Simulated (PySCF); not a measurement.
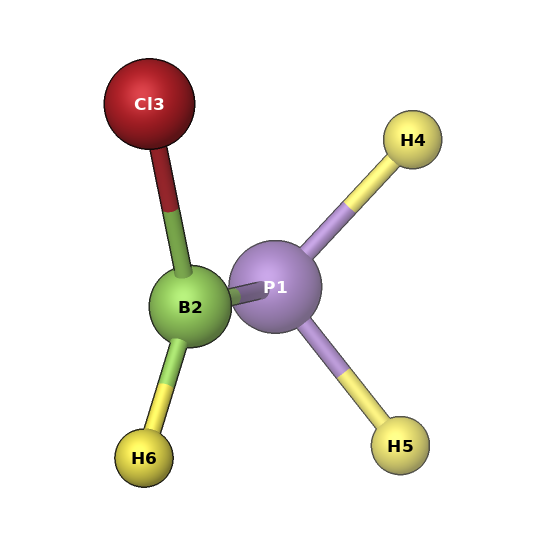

P1 lies behind B2. The molecule seen a little off the B2–P1 bond, B2 in front. Depth is shown by fading: the farther an atom, the more it takes the colour of the background. Computed geometry: PBE0-D3(BJ)/def2-SVP optimisation. No frequency run is at hand to confirm it as a minimum.

What is the torsion angle Cl3–B2–P1–H4? The sign is positive where the front bond must turn clockwise to cover the back bond.

42°, synclinal (gauche).

The PBE0-D3(BJ)/def2-SVP geometry optimisation behind this (6 atoms in its input) took 6.8 s of wall time on one thread of Arm Neoverse V1, with a peak memory of 0.29 GiB. The host was shared, so the time is rough.
